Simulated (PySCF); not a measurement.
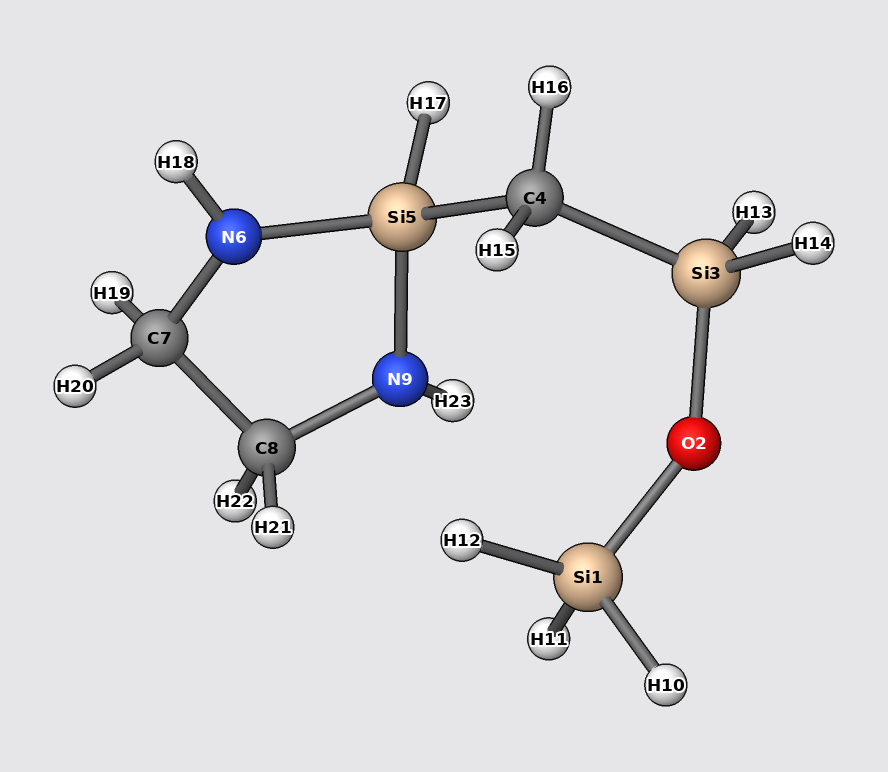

The questions are on isotropic NMR shieldings of the H atoms. The geometry was computed by an optimisation with PBE0-D3(BJ)/def2-SVP. No frequency run is at hand to confirm it as a minimum. Properties computed with GIAO HF/pcSseg-1 NMR shielding, non-relativistic, gas phase (PySCF 2.14.0).

### Which H atom is the most shielded (lowest chemical shift)?

H16 (32.38 ppm).

### Which H atom is the least shielded (highest chemical shift)?

H17 (27.04 ppm).

### How wide is the range of H shifts?

5.34 ppm.

Give the isotropic NMR shieldings of the H atoms atom by atom.

```tsv
atom	σ (ppm)
H10	27.28
H11	27.41
H12	27.32
H13	27.21
H14	27.08
H15	31.50
H16	32.38
H17	27.04
H18	31.48
H19	28.86
H20	28.87
H21	28.78
H22	29.08
H23	31.51
```

Run time: the HF/pcSseg-1 NMR shielding run behind this (23 atoms in its input) needed 33 s of wall time on one thread (processor not recorded).
